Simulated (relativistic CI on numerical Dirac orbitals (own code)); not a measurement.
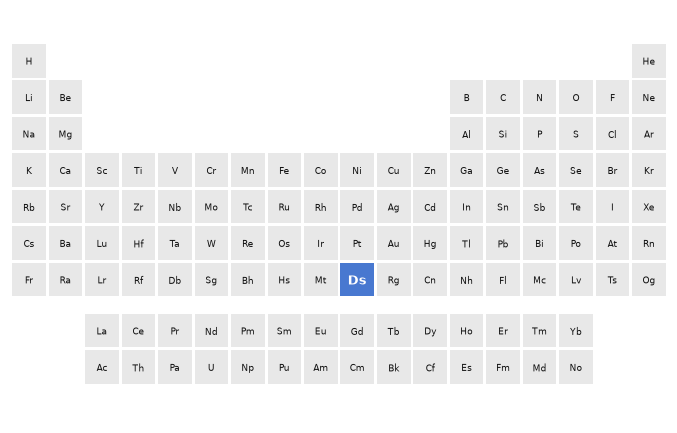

Figure 1. The place of darmstadtium in the periodic table.

Run report: Ds, relativistic CI calculation

- system: Ds.
- method: Dirac-Coulomb-Breit CI, KLI orbitals optimised for each configuration, model QED (radiative potential, 1s self-energy scaled to tabulated hydrogen-like ionisation energies), numerical settings as typed (relativistic CI on numerical Dirac orbitals, in-house)

The input:
```
atom Ds  Z=110  charge=-1  electrons=111
nucleus A=282  rms_radius_fm=6.0522
hamiltonian dirac-coulomb  breit=on  qed=on  c_scale=1
orbitals kli  potential=per-configuration
slater_scale 1
correlation none
mixing on
grid step=0.0125 r_max=323.6
scf mixing=0.4 start=green max_iterations=59 tolerance=2e-08 node_fill=0.05
configurations
  [Rn] 5f14 6d9 7s
  [Rn] 5f14 6d8 7s2
  [Rn] 5f14 6d7 7s2 7p
  [Rn] 5f14 6d10
  [Rn] 5f14 6d9 7p
end
```

Launched within a batch (the task file carries these settings):
```bash
python <driver script> task.json out
```

The program writes its results to a structured record and prints no log; tables and figures of this report are taken from that record.

What the run reported:

- outcome: refused by the program
- hardware: 1 CPU thread, shared host

Diagnosis:

One thing in this input was made wrong on purpose: charge. The program refused the input; the driver noted: configuration [Rn] 5f14 6d9 7s has 110 electrons, the ion has 111.
